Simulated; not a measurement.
```tsv
atom	x (Å)	y (Å)	z (Å)
N	-0.6896	0.5361	0.6282
Si	0.3752	-0.4231	-0.2427
F	1.6204	-0.7514	0.6670
F	-0.3575	-1.7607	-0.6423
Cl	1.1136	0.3610	-1.9640
H	-1.6419	0.6606	0.3277
H	-0.3591	1.3096	1.1805
```

Geometry: PBE0-D4/def2-TZVP.

Theory: RKS PBE0-D4/def2-TZVPP.

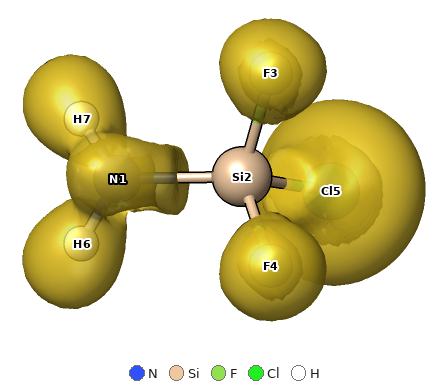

ClF2H2NSi. Isosurface of the electron localisation function at 0.8 (yellow), seen across its widest extent. Only the valence region is drawn (cores and ρ < 0.01 e/Å³ removed).

Question: What do the ELF domains correspond to?

Answer: At this value the surface marks out one region on Cl in which the atom's valence shell and bonds are merged, two regions wrapped around F (its lone pairs, merged into a ring or cap) and one joined region spread over several atoms (H, N), in which their bonds and any lone pairs are merged.

Values along some short contacts:
Si–F (1.58 Å): the ELF peaks at about 0.85 in the valence shell of F, 0.6 Å from its nucleus, and is about 0.55 at the midpoint. Si–N (1.68 Å): the ELF peaks at about 0.90 between the atoms: a shared but strongly polarised pair.

Time and hardware: the PBE0-D4/def2-TZVPP single point behind this (7 atoms in its input) took 8.5 s of wall time on 2 threads (processor not recorded). The command was `dft run in.yaml --threads 2 --pin off --events-out ev --progress --plain --max-ram 32768MiB --backend cpu`. The program was a development build.
